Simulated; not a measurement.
# KNa2: a trial structure relaxed

Aim: relax KNa2 from this start, cubic Laves (C15) type (Fd-3m, No. 227), and see where it ends.

Program: an electronic-structure code. Level of theory: DFT PBE, scalar-relativistic, plane waves, PAW. These are calculated values, not measurements.

## (1) The starting structure

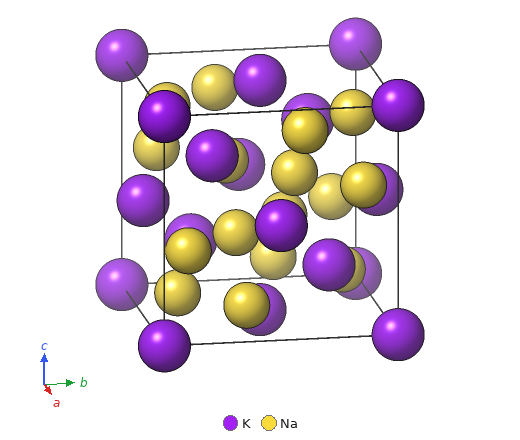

The starting structure, seen slightly off an axis (potassium purple, sodium yellow). Atoms on the faces are drawn again on the opposite ones. The cell drawn here is the conventional one.

Coordinates:

```cif
data_structure
_symmetry_space_group_name_H-M 'Fd-3m:1'
_symmetry_Int_Tables_number 227
_cell_length_a 8.5727
_cell_length_b 8.5727
_cell_length_c 8.5727
_cell_angle_alpha 90.000
_cell_angle_beta 90.000
_cell_angle_gamma 90.000
_cell_volume 630.03
loop_
_atom_site_label
_atom_site_type_symbol
_atom_site_symmetry_multiplicity
_atom_site_Wyckoff_symbol
_atom_site_fract_x
_atom_site_fract_y
_atom_site_fract_z
_atom_site_occupancy
K1 K 8 b 0.00000 0.00000 0.50000 1
Na1 Na 16 c 0.12500 0.12500 0.12500 1
```

## (2) Probe: one point at the start

input.yaml reads:

```yaml
crystal:
  lattice:
    - [0.0, 4.286370173, 4.286370173]
    - [4.286370173, 0.0, 4.286370173]
    - [4.286370173, 4.286370173, 0.0]
  atoms:
    - { symbol: K, position: [0.0, 0.0, 0.0] }
    - { symbol: K, position: [0.25, 0.25, 0.25] }
    - { symbol: Na, position: [0.625, 0.625, 0.625] }
    - { symbol: Na, position: [0.125, 0.625, 0.625] }
    - { symbol: Na, position: [0.625, 0.625, 0.125] }
    - { symbol: Na, position: [0.625, 0.125, 0.625] }
basis:
  ecutwfc: 420
kpoints:
  mp_grid: { grid: [4, 4, 4] }
hamiltonian:
  xc: pbe
scf:
  occupations: { method: gaussian, width: 0.1 }
  lower_state_search: "off"
output:
  forces: true
  stress: true
  eigenvalues: true
```

Started as:

```sh
$ dft run input.yaml --threads 1 --pin off --max-ram 2560MiB --backend cpu --events-out ev --progress --plain --runs-dir out
```

The program printed (excerpt; [...] marks lines left out):

```text
Warning: RAYON_NUM_THREADS=1 ignored (pool sized by the plan → 1); use --threads N
[...]
Pseudopotentials: kind: paw
Pseudopotential: K, paw, valence charge 9, recommended cutoff 420 eV (normal), K.paw
Pseudopotential: Na, paw, valence charge 9, recommended cutoff 420 eV (normal), Na.paw
Functional definition: PBE
[...]
Crystal: 6 atoms, lattice volume = 157.507 Å³
Basis set: ecut = 420 eV, 3119 PW (Γ), exchange–correlation on 90×90×90 points (8 copies of the dense FFT grid, shifted against one another)
Bands: 33, of which v1, the nominal top of the filled ones, is band 27 counted from 1 (26 counted from 0)
Symmetry: 48 space group operations
Space group: Fd-3m (ITA 227), of the structure as read, at distance tolerance 5.4e-5 Å
[...]
SCF converged after 7 iterations
Free energy (F): -9018.555163 eV
[...]
E sigma→0 (E₀):  -9018.542701 eV
Entropy (-TS):   -0.024926 eV (-4.154 meV/atom)
Fermi energy:    5.747695 eV
[...]
--- Forces (eV/Å), atoms counted from 1 ---
  atom   1  K      0.00000000    -0.00000000    -0.00000000
  atom   2  K      0.00000000    -0.00000000    -0.00000000
  atom   3  Na     0.00000000    -0.00000000     0.00000000
  atom   4  Na     0.00000000     0.00000000     0.00000000
  atom   5  Na     0.00000000    -0.00000000     0.00000000
  atom   6  Na     0.00000000    -0.00000000     0.00000000
[...]
--- Stress (GPa, compression-positive) ---
       10.718746      -0.000000       0.000000
        0.000000      10.718746       0.000000
        0.000000       0.000000      10.718746
  P = ⅓ Tr σ = 10.7187 GPa (107.187 kbar)
--- Band table (eV; the first three rows and the last of 8) ---
[...]
```

Wall time 2.8 s (1 thread of Arm Neoverse V1, shared host); peak memory 0.36 GiB.

From the probe: pressure 10.7 GPa, largest force 0.00 eV/Å, gap on this mesh none (metal). Stress or forces are large, so a loose relaxation on a coarse mesh comes first.

## (3) A loose first relaxation

Edit input.yaml of step 2 so:

```diff
@@ -25 +25,6 @@
   eigenvalues: true
+relax:
+  adjacent_minimum: "off"
+  f_tol: 0.04
+  max_steps: 70
+  cell: { stress_tol: 0.4 }
```

Started as:

```sh
$ dft run input.yaml --threads 1 --pin off --max-ram 2560MiB --backend cpu --events-out ev --progress --plain --runs-dir out
```

The program printed:

```text
Warning: RAYON_NUM_THREADS=1 ignored (pool sized by the plan → 1); use --threads N
Engine: dft, aarch64-unknown-linux-gnu
[... 4 set-up lines as earlier in the session ...]
  parameter kappa = 0.804
  parameter beta = 0.06672455060314922
  exchange = pbe_x(kappa = kappa, mu = beta*pi^2/3)
  correlation = pbe_c(beta = beta)
Crystal: 6 atoms, lattice volume = 157.507 Å³
Basis set: ecut = 420 eV, 3119 PW (Γ), exchange–correlation on 90×90×90 points (8 copies of the dense FFT grid, shifted against one another)
Bands: 33, of which v1, the nominal top of the filled ones, is band 27 counted from 1 (26 counted from 0)
[... 2 set-up lines as earlier in the session ...]
k-points: 8 of 64
Non-local potential: K, projectors of the file, l = 0: 3, l = 1: 2, l = 2: 2
Non-local potential: Na, projectors of the file, l = 0: 3, l = 1: 2, l = 2: 1
PAW form: soft (Blöchl's): semilocal exchange-correlation on the pseudo side does not see the compensation charge
PAW one-centre angular grid: K, 110 points (default); XC on 64 Gauss nodes
PAW one-centre angular grid: Na, 110 points (default); XC on 64 Gauss nodes
Initial density: superposition of atomic densities (neutral atoms: chi_scale 0, normalization atom), corrected by the library's trained network
Initial wavefunctions: pseudopotential atomic-orbital guess
Functional: x = pbe(κ = 0.804, μ = 0.2195149727645171), c = pbe(β = 0.06672455060314922)
SCF iter   1: F=—  HF=-9018.558338 eV  |F-HF|=—  |Δ(HF+E_count)|=         —  Δρ=7.94e-4  dr2=1.21e-3  ethr=1.77e-3  ⟨swp⟩=6.1  Hψ=1060  notcnv=0
preconditioner: auto → Kerker (q_TF=auto, 2.282 Å⁻¹)  [metal: Δε(μ)=0.081 eV  Ē_g=3.227 eV  σ=0.100 eV  W_gap=0.38  n_scr=26 (ndim 8)  ℏωp=7.2 eV  f_vac=0.000  D(μ)=5.00/eV (n_scr^D=26)]
SCF iter   2: F=—  HF=-9018.555282 eV  |F-HF|=—  |Δ(HF+E_count)|=   3.06e-3  Δρ=5.62e-4  dr2=7.35e-4  ethr=2.25e-6  ⟨swp⟩=2.0  Hψ=541  notcnv=0
SCF iter   3: F=—  HF=-9018.555136 eV  |F-HF|=—  |Δ(HF+E_count)|=   1.46e-4  Δρ=3.06e-4  dr2=9.94e-5  ethr=1.36e-6  ⟨swp⟩=2.0  Hψ=444  notcnv=0
SCF iter   4: F=—  HF=-9018.555167 eV  |F-HF|=—  |Δ(HF+E_count)|=   3.16e-5  Δρ=1.08e-4  dr2=2.31e-5  ethr=1.84e-7  ⟨swp⟩=2.8  Hψ=477  notcnv=0
SCF iter   5: F=—  HF=-9018.555163 eV  |F-HF|=—  |Δ(HF+E_count)|=   3.81e-6  Δρ=2.76e-5  dr2=1.01e-6  ethr=4.27e-8  ⟨swp⟩=3.0  Hψ=447  notcnv=0
SCF iter   6: F=—  HF=-9018.555163 eV  |F-HF|=—  |Δ(HF+E_count)|=   4.43e-8  Δρ=1.18e-5  dr2=1.36e-7  ethr=1.87e-9  ⟨swp⟩=2.0  Hψ=455  notcnv=0
SCF iter   7: F=-9018.555163 eV  HF=-9018.555163 eV  |F-HF|=9.95e-10  |Δ(HF+E_count)|=   4.11e-9  Δρ=1.96e-6  dr2=6.70e-9  ethr=1.85e-10  ⟨swp⟩=6.1  Hψ=930  notcnv=0
SCF 1 converged in 7 iterations: F = -9018.555163 eV  dr2 = 6.70e-9
relax step   1: F+E_penalty+E_count = -9018.55516346 eV  Δ(F+E_penalty+E_count) = +0.000e0 eV  max|allowed force component| = 1.850e-17 eV/Å  Δτ_max = 0.0000 Å  P = +10.719 GPa  Ω = 157.507 Å³  (7 SCF iters, dr2 threshold 1.00e-7 eV, accepted)
Crystal: 6 atoms, lattice volume = 181.683 Å³
Basis set: ecut = 420 eV, 3527 PW (Γ), exchange–correlation on 90×90×90 points (8 copies of the dense FFT grid, shifted against one another)
Initial density: handed on by an earlier stage of this run
Initial wavefunctions: those handed on with the density
iter 1 solved again at ethr=2.23e-5 eV; its pass at ethr=3.10e-3 eV (dr2=1.20e-2 eV) is discarded
SCF iter   1: F=—  HF=-9019.814589 eV  |F-HF|=—  |Δ(HF+E_count)|=         —  Δρ=1.83e-3  dr2=1.23e-2  ethr=2.23e-5  ⟨swp⟩=1.2  Hψ=1258  notcnv=0
preconditioner: auto → Resta (q_TF=auto, 2.229 Å⁻¹)  ε∞=5.7  [insulator: Δε(μ)=0.142 eV  Ē_g=3.112 eV  σ=0.100 eV  W_gap=0.67  n_scr=26 (ndim 8)  ℏωp=6.7 eV  f_vac=0.000  D(μ)=4.43/eV (n_scr^D=26)  ε∞_Penn≈5.7]
SCF iter   2: F=—  HF=-9019.811778 eV  |F-HF|=—  |Δ(HF+E_count)|=   2.81e-3  Δρ=1.15e-3  dr2=4.97e-3  ethr=2.23e-5  ⟨swp⟩=1.0  Hψ=264  notcnv=0
SCF iter   3: F=—  HF=-9019.810667 eV  |F-HF|=—  |Δ(HF+E_count)|=   1.11e-3  Δρ=2.44e-4  dr2=1.47e-4  ethr=9.21e-6  ⟨swp⟩=2.0  Hψ=323  notcnv=0
SCF iter   4: F=—  HF=-9019.810724 eV  |F-HF|=—  |Δ(HF+E_count)|=   5.75e-5  Δρ=7.37e-5  dr2=1.21e-5  ethr=2.72e-7  ⟨swp⟩=2.0  Hψ=432  notcnv=0
SCF iter   5: F=—  HF=-9019.810725 eV  |F-HF|=—  |Δ(HF+E_count)|=   5.51e-7  Δρ=2.24e-5  dr2=1.39e-6  ethr=2.23e-8  ⟨swp⟩=3.0  Hψ=436  notcnv=0
SCF iter   6: F=-9019.810725 eV  HF=-9019.810725 eV  |F-HF|=6.44e-10  |Δ(HF+E_count)|=   5.84e-8  Δρ=4.43e-6  dr2=5.12e-8  ethr=1.11e-9  ⟨swp⟩=6.0  Hψ=997  notcnv=0
SCF 2 converged in 6 iterations: F = -9019.810725 eV  dr2 = 5.12e-8
relax step   2: F+E_penalty+E_count = -9019.81072484 eV  Δ(F+E_penalty+E_count) = -1.256e0 eV  max|allowed force component| = 1.542e-17 eV/Å  Δτ_max = 0.0000 Å  P = +6.307 GPa  Ω = 181.683 Å³  energy of the carried Pulay correction = -6.367e-4 eV  (6 SCF iters, dr2 threshold 6.00e-7 eV, accepted)
Crystal: 6 atoms, lattice volume = 208.215 Å³
Basis set: ecut = 420 eV, 4015 PW (Γ), exchange–correlation on 90×90×90 points (8 copies of the dense FFT grid, shifted against one another)
iter 1 solved again at ethr=1.52e-5 eV; its pass at ethr=3.10e-3 eV (dr2=8.19e-3 eV) is discarded
SCF iter   1: F=—  HF=-9020.591806 eV  |F-HF|=—  |Δ(HF+E_count)|=         —  Δρ=1.35e-3  dr2=8.41e-3  ethr=1.52e-5  ⟨swp⟩=1.8  Hψ=1259  notcnv=0
preconditioner: auto → Resta (q_TF=auto, 2.179 Å⁻¹)  ε∞=5.5  [insulator: Δε(μ)=0.182 eV  Ē_g=2.962 eV  σ=0.100 eV  W_gap=0.77  n_scr=26 (ndim 8)  ℏωp=6.3 eV  f_vac=0.000  D(μ)=4.00/eV (n_scr^D=14)  ε∞_Penn≈5.5]
SCF iter   2: F=—  HF=-9020.590089 eV  |F-HF|=—  |Δ(HF+E_count)|=   1.72e-3  Δρ=8.73e-4  dr2=3.61e-3  ethr=1.52e-5  ⟨swp⟩=1.0  Hψ=264  notcnv=0
SCF iter   3: F=—  HF=-9020.589175 eV  |F-HF|=—  |Δ(HF+E_count)|=   9.14e-4  Δρ=1.67e-4  dr2=7.06e-5  ethr=6.68e-6  ⟨swp⟩=2.2  Hψ=347  notcnv=0
SCF iter   4: F=—  HF=-9020.589253 eV  |F-HF|=—  |Δ(HF+E_count)|=   7.79e-5  Δρ=5.87e-5  dr2=9.76e-6  ethr=1.31e-7  ⟨swp⟩=2.0  Hψ=431  notcnv=0
SCF iter   5: F=—  HF=-9020.589253 eV  |F-HF|=—  |Δ(HF+E_count)|=   2.00e-7  Δρ=1.75e-5  dr2=1.12e-6  ethr=1.81e-8  ⟨swp⟩=3.0  Hψ=421  notcnv=0
SCF iter   6: F=-9020.589253 eV  HF=-9020.589253 eV  |F-HF|=1.72e-9  |Δ(HF+E_count)|=   2.38e-8  Δρ=3.60e-6  dr2=4.45e-8  ethr=1.11e-9  ⟨swp⟩=5.6  Hψ=972  notcnv=0
SCF 3 converged in 6 iterations: F = -9020.589253 eV  dr2 = 4.45e-8
relax step   3: F+E_penalty+E_count = -9020.58925273 eV  Δ(F+E_penalty+E_count) = -7.785e-1 eV  max|allowed force component| = 1.349e-17 eV/Å  Δτ_max = 0.0000 Å  P = +3.322 GPa  Ω = 208.215 Å³  energy of the carried Pulay correction = -1.239e-3 eV  (6 SCF iters, dr2 threshold 6.00e-7 eV, accepted)
[... 10 lines left out ...]
relax step   4: F+E_penalty+E_count = -9020.97447735 eV  Δ(F+E_penalty+E_count) = -3.852e-1 eV  max|allowed force component| = 1.812e-17 eV/Å  Δτ_max = 0.0000 Å  P = +1.061 GPa  Ω = 237.074 Å³  energy of the carried Pulay correction = -1.805e-3 eV  (5 SCF iters, dr2 threshold 6.00e-7 eV, accepted)
[... 10 lines left out ...]
relax step   5: F+E_penalty+E_count = -9021.02516725 eV  Δ(F+E_penalty+E_count) = -5.069e-2 eV  max|allowed force component| = 8.095e-18 eV/Å  Δτ_max = 0.0000 Å  P = -0.060 GPa  Ω = 253.527 Å³  energy of the carried Pulay correction = -2.093e-3 eV  (5 SCF iters, dr2 threshold 6.00e-7 eV, accepted)
[... 12 lines left out ...]
relax step   6: F+E_penalty+E_count = -9021.18081312 eV  Δ(F+E_penalty+E_count) = -1.556e-1 eV  max|allowed force component| = 1.123e-17 eV/Å  Δτ_max = 0.0000 Å  P = +0.961 GPa  Ω = 253.527 Å³  stress off target by 9.61e-1 GPa  SCF on the basis re-selected at this cell (its energy is not comparable with the rows above)  (7 SCF iters)
[... 11 lines left out ...]
relax step   7: F+E_penalty+E_count = -9021.24844200 eV  Δ(F+E_penalty+E_count) = -6.763e-2 eV  max|allowed force component| = 8.481e-18 eV/Å  Δτ_max = 0.0000 Å  P = +0.476 GPa  Ω = 268.878 Å³  energy of the carried Pulay correction = -2.495e-4 eV  (5 SCF iters, dr2 threshold 6.00e-7 eV, accepted)
[... 10 lines left out ...]
relax step   8: F+E_penalty+E_count = -9021.27547358 eV  Δ(F+E_penalty+E_count) = -2.703e-2 eV  max|allowed force component| = 1.619e-17 eV/Å  Δτ_max = 0.0000 Å  P = +0.059 GPa  Ω = 285.848 Å³  energy of the carried Pulay correction = -5.957e-4 eV  (5 SCF iters, dr2 threshold 5.66e-7 eV, accepted)
Basis set: ecut = 420 eV, 5601 PW (Γ), exchange–correlation on 100×100×100 points (8 copies of the dense FFT grid, shifted against one another)
iter 1 solved again at ethr=6.61e-8 eV; its pass at ethr=3.10e-3 eV (dr2=3.57e-5 eV) is discarded
SCF iter   1: F=—  HF=-9021.265832 eV  |F-HF|=—  |Δ(HF+E_count)|=         —  Δρ=4.36e-4  dr2=3.10e-5  ethr=6.61e-8  ⟨swp⟩=4.0  Hψ=2067  notcnv=0
preconditioner: auto → Resta (q_TF=auto, 2.067 Å⁻¹)  ε∞=5.3  [insulator: Δε(μ)=0.191 eV  Ē_g=2.588 eV  σ=0.100 eV  W_gap=0.77  n_scr=50 (ndim 8)  ℏωp=5.4 eV  f_vac=0.000  D(μ)=3.93/eV (n_scr^D=14)  ε∞_Penn≈5.3]
SCF iter   2: F=—  HF=-9021.273716 eV  |F-HF|=—  |Δ(HF+E_count)|=   7.88e-3  Δρ=2.19e-4  dr2=3.12e-6  ethr=5.74e-8  ⟨swp⟩=2.1  Hψ=438  notcnv=0
SCF iter   3: F=—  HF=-9021.275680 eV  |F-HF|=—  |Δ(HF+E_count)|=   1.96e-3  Δρ=5.44e-5  dr2=1.35e-6  ethr=5.77e-9  ⟨swp⟩=2.9  Hψ=501  notcnv=0
SCF iter   4: F=—  HF=-9021.275795 eV  |F-HF|=—  |Δ(HF+E_count)|=   1.15e-4  Δρ=1.50e-5  dr2=5.52e-7  ethr=2.51e-9  ⟨swp⟩=2.0  Hψ=434  notcnv=0
SCF iter   5: F=—  HF=-9021.275802 eV  |F-HF|=—  |Δ(HF+E_count)|=   6.88e-6  Δρ=2.82e-6  dr2=9.90e-8  ethr=1.02e-9  ⟨swp⟩=3.0  Hψ=444  notcnv=0
SCF iter   6: F=-9021.275802 eV  HF=-9021.275802 eV  |F-HF|=5.57e-10  |Δ(HF+E_count)|=   9.45e-8  Δρ=4.30e-7  dr2=1.14e-9  ethr=7.11e-12  ⟨swp⟩=4.4  Hψ=973  notcnv=0
SCF 9 converged in 6 iterations: F = -9021.275802 eV  dr2 = 1.14e-9
relax step   9: F+E_penalty+E_count = -9021.27580195 eV  Δ(F+E_penalty+E_count) = -3.284e-4 eV  max|allowed force component| = 2.043e-17 eV/Å  Δτ_max = 0.0000 Å  P = +0.061 GPa  Ω = 285.848 Å³  stress off target by 6.10e-2 GPa  SCF on the basis re-selected at this cell (its energy is not comparable with the rows above)  (6 SCF iters)
basis re-selected at this cell: Δ(F+E_penalty+E_count) = -3.284e-4 eV, ΔP = +0.002 GPa vs the last step (what re-selecting the basis moved, of the pressure what is left beyond the Pulay correction that the steps carried, after the strain that the cell walked since its last selection, with what the two solves' SCF thresholds leave and, on support functions, any second-order correction that the steps lacked; it is no measure of the basis error at this ecutwfc). The dense FFT grid was sized anew with the basis: this SCF ran on 50×50×50 points, the steps before it on 48×48×48, so part of this shift can come from that change (see relax.cell in the input reference). This SCF's stress stands 6.10e-2 GPa from its target on what of the cell is left free (relax.cell.stress_tol is 4.00e-1 GPa) and its largest allowed force component is 2.04e-17 eV/Å (relax.f_tol is 4.00e-2 eV/Å): within both
SCF converged after 6 iterations
Free energy (F): -9021.275802 eV
Harris-Foulkes:  -9021.275802 eV  (|F-HF|=5.57e-10)
Internal energy: -9021.256136 eV  (E = F + TS)
E sigma→0 (E₀):  -9021.265969 eV
Entropy (-TS):   -0.019666 eV (-3.278 meV/atom)
Fermi energy:    2.017180 eV
--- Per-component energies (eV) ---
  E_band       = -1242.435412
  E_kinetic    = 985.698360
  E_local      = -7422.707298  (includes V_loc(G=0)·N_el)
  E_nonlocal   = 486.173839
  E_hartree    = 2724.729330
  E_xc         = -421.168144
  E_vxc        = -523.511926  (∫ρ·V_xc dr)
  E_paw        = -2616.369536  (= ΣΔE_a)
  E_vpaw       = -217.546748  (= ΣTr[D̂ρ^β])
  E_aug_tail   = -0.000109  (compensation charges beyond the density's cutoff)
  E_ewald      = -2757.612579
  E_smearing   = -0.019666  (= −TS)
  E_closure    = -0.000000  (closes the sum)
  Σ components = -9021.275802   (vs F -9021.275802, Δ=0.00e0)
--- Forces (eV/Å), atoms counted from 1 ---
  atom   1  K     -0.00000000    -0.00000000     0.00000000
  atom   2  K      0.00000000     0.00000000    -0.00000000
  atom   3  Na     0.00000000    -0.00000000     0.00000000
  atom   4  Na    -0.00000000    -0.00000000     0.00000000
  atom   5  Na     0.00000000     0.00000000     0.00000000
  atom   6  Na    -0.00000000    -0.00000000    -0.00000000
  max |Σ_I F_I| component: 5.78e-18 eV/Å
--- Stress (GPa, compression-positive) ---
        0.060957       0.000000       0.000000
        0.000000       0.060957       0.000000
        0.000000       0.000000       0.060957
  P = ⅓ Tr σ = 0.0610 GPa (0.610 kbar)
--- Band table (eV; the first three rows and the last of 8) ---
  k-point 0: bands = ["-51.1995", "-51.1980", "-51.1980", "-51.1980", "-30.0326", "-30.0284", "-23.1340", "-23.1303", "-23.1303", "-23.1303", "-23.1283", "-23.1283", "-23.1170", "-23.1170", "-23.1170", "-23.1018", "-23.1018", "-23.1018", "-13.5324", "-13.5324", "-13.5324", "-13.5050", "-13.5050", "-13.5050", "-0.9846", "2.8117", "2.8722", "2.8722", "2.8722", "3.0923", "3.0923", "3.0923", "3.5965"]
  k-point 1: bands = ["-51.1993", "-51.1982", "-51.1980", "-51.1980", "-30.0322", "-30.0288", "-23.1319", "-23.1295", "-23.1295", "-23.1284", "-23.1272", "-23.1272", "-23.1186", "-23.1186", "-23.1170", "-23.1058", "-23.1022", "-23.1022", "-13.5338", "-13.5338", "-13.5319", "-13.5058", "-13.5036", "-13.5036", "-0.7116", "1.3838", "2.5857", "2.5857", "2.5930", "3.1690", "3.1690", "3.7710", "3.7727"]
  k-point 2: bands = ["-51.1991", "-51.1984", "-51.1980", "-51.1980", "-30.0316", "-30.0294", "-23.1314", "-23.1292", "-23.1292", "-23.1237", "-23.1237", "-23.1226", "-23.1219", "-23.1219", "-23.1170", "-23.1121", "-23.1026", "-23.1026", "-13.5352", "-13.5352", "-13.5315", "-13.5065", "-13.5023", "-13.5023", "-0.0480", "0.2587", "2.4821", "2.4821", "2.5067", "2.9442", "2.9442", "3.4511", "4.4682"]
  k-point 7: bands = ["-51.1987", "-51.1987", "-51.1980", "-51.1980", "-30.0305", "-30.0305", "-23.1280", "-23.1280", "-23.1271", "-23.1271", "-23.1230", "-23.1230", "-23.1209", "-23.1209", "-23.1163", "-23.1163", "-23.1039", "-23.1039", "-13.5381", "-13.5381", "-13.5189", "-13.5189", "-13.4996", "-13.4996", "0.5454", "0.5454", "1.0917", "1.0917", "3.3361", "3.3361", "3.4195", "3.4195", "5.0474"]
--- Relaxed structure (7 steps of the walk, 7 accepted, 2 SCFs on fresh bases) ---
  F+E_penalty+E_count = -9021.27580195 eV   max|allowed force component| = 2.043e-17 eV/Å   (the final SCF, on the basis selected at the relaxed cell)
  cell:  # Å, volume = 285.8480 Å³
    - [-3.213268988244781e-33, 5.228394915267328, 5.228394915267328]
    - [5.228394915267328, -3.0062694994083976e-33, 5.228394915267328]
    - [5.228394915267328, 5.228394915267328, -4.71321913042842e-34]
  atoms:
    - { symbol: K, position: [-2.5671184053777795e-34, -4.95740682948502e-35, 1.245768924433491e-34] }
    - { symbol: K, position: [0.25, 0.25, 0.25] }
    - { symbol: Na, position: [0.625, 0.625, 0.625] }
    - { symbol: Na, position: [0.1250000000000001, 0.625, 0.625] }
    - { symbol: Na, position: [0.625, 0.625, 0.1250000000000001] }
    - { symbol: Na, position: [0.625, 0.1250000000000001, 0.625] }
```

It took 30 s on 1 thread of Arm Neoverse V1, shared host; peak memory 0.43 GiB.

Step by step:

| step | energy from step 1 (eV/cell) | largest force component (eV/Å) | pressure (GPa) | volume (Å³) |
| --- | --- | --- | --- | --- |
| 1 | 0.0000 | 0.0000 | 10.72 | 157.51 |
| 2 | -1.2556 | 0.0000 | 6.31 | 181.68 |
| 3 | -2.0341 | 0.0000 | 3.32 | 208.22 |
| 4 | -2.4193 | 0.0000 | 1.06 | 237.07 |
| 5 | -2.4700 | 0.0000 | -0.06 | 253.53 |
| 6 | -2.6256 | 0.0000 | 0.96 | 253.53 |
| 7 | -2.6933 | 0.0000 | 0.48 | 268.88 |
| 8 | -2.7203 | 0.0000 | 0.06 | 285.85 |
| 9 | -2.7206 | 0.0000 | 0.06 | 285.85 |

Step 1 is the start. Steps 6, 9 each repeat the geometry before them on a plane-wave basis chosen anew, so the energy can jump there without any move.

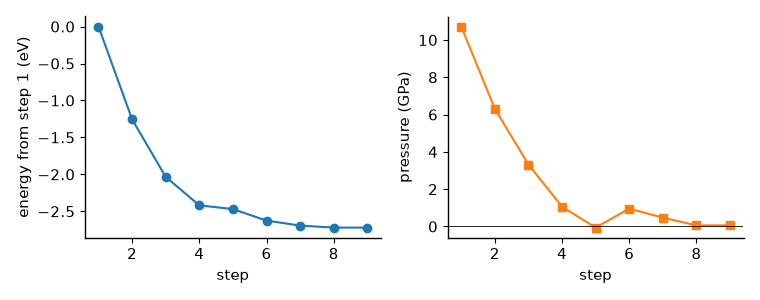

Energy and pressure along the relaxation.

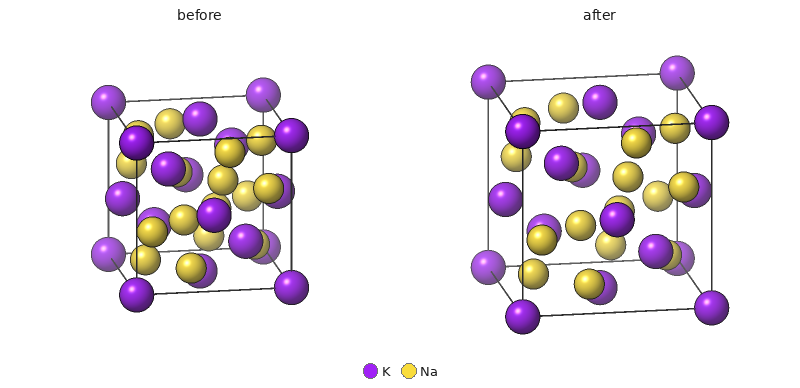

Before and after, at one scale.

Lengths and angles in the start's conventional setting:

|  | before | after | change |
| --- | --- | --- | --- |
| a (Å) | 8.573 | 10.457 | +22.0 % |
| b (Å) | 8.573 | 10.457 | +22.0 % |
| c (Å) | 8.573 | 10.457 | +22.0 % |
| volume (Å³/atom) | 26.25 | 47.64 | +81.5 % |
| shortest distance (Å) | 3.031 | 3.697 | +22.0 % |
| space group (0.01 Å) | Fd-3m | Fd-3m | same |

The run keeps the 48 symmetry operations of the start, so it could not have lowered the symmetry.

(Continued in part 2 of 3.)
